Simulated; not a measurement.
# Band structure of NbSi₂N₄ monolayer by spin

NbSi₂N₄ monolayer; a = 2.950 Å in the plane. Calculated with the PBE functional (a plane-wave cutoff of 420 eV and 18 × 18 × 1 k-points). The cell of 7 atoms carries a moment of 0.88 μB. Zero is the Fermi level, the same for both spins.

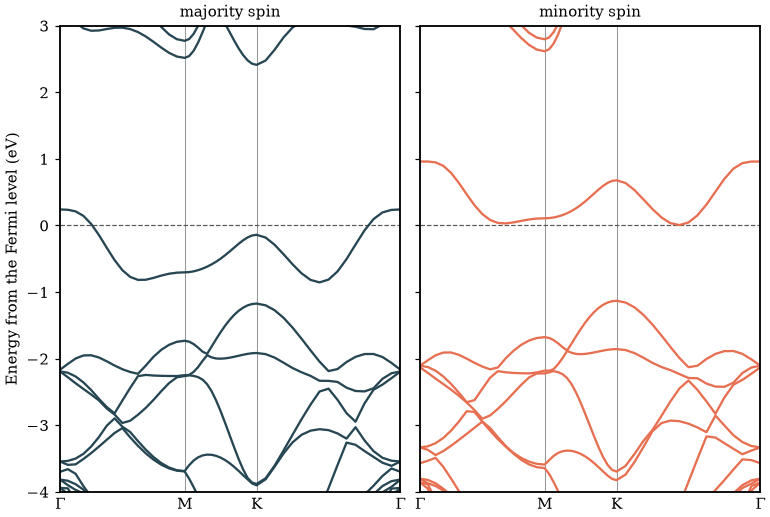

One majority band crosses the Fermi level. The minority spin has a gap of 1.14 eV at the Fermi level on these lines, from −1.13 to 0.01 eV. So on these lines only one spin has states at the Fermi level, the mark of a half-metal. The bands are those of this one magnetic state; whether another order of the moments lies lower isn't tested here.

Run time: 35 s on 2 threads of Intel Xeon Platinum 8559C (Emerald Rapids), shared host (SCF, bands and DOS, PBE-D3(BJ), spin-polarised, NbSi2N4, 7 atoms, k-mesh 18×18×1, cutoff 420 eV).
